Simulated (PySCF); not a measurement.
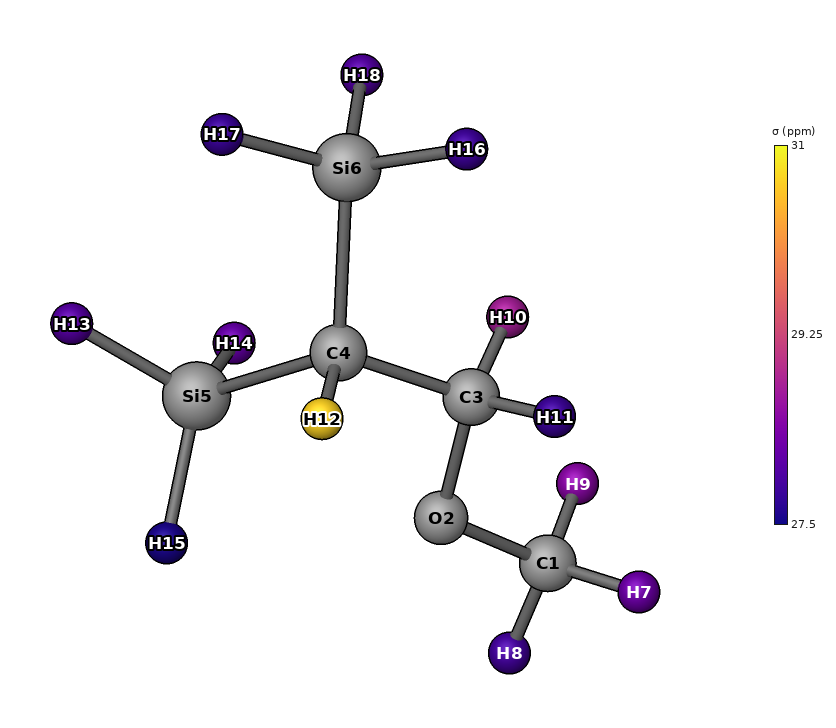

Atoms are coloured by their isotropic NMR shieldings (H only, the others grey). The geometry was computed by an optimisation with GFN2-xTB. No frequency run is at hand to confirm it as a minimum. Level of theory: GIAO PBE0/pcSseg-1 NMR shielding, non-relativistic, gas phase (PySCF 2.14.0).

Give the isotropic NMR shieldings of the H atoms atom by atom.

| atom | σ (ppm) |
| --- | --- |
| H7 | 28.24 |
| H8 | 27.87 |
| H9 | 28.49 |
| H10 | 28.78 |
| H11 | 27.82 |
| H12 | 30.68 |
| H13 | 28.04 |
| H14 | 28.17 |
| H15 | 27.57 |
| H16 | 27.83 |
| H17 | 27.81 |
| H18 | 28.01 |

The geometry is semi-empirical. Around Si such bond lengths and angles can be off by a tenth of an ångström or more and by several degrees, and values that hang on the shape move with them.

The PBE0/pcSseg-1 NMR shielding run behind this (18 atoms in its input) took 27 s of wall time on one thread of Arm Neoverse V1, with a peak memory of 0.87 GiB. The host was shared with other jobs, which can slow a run.
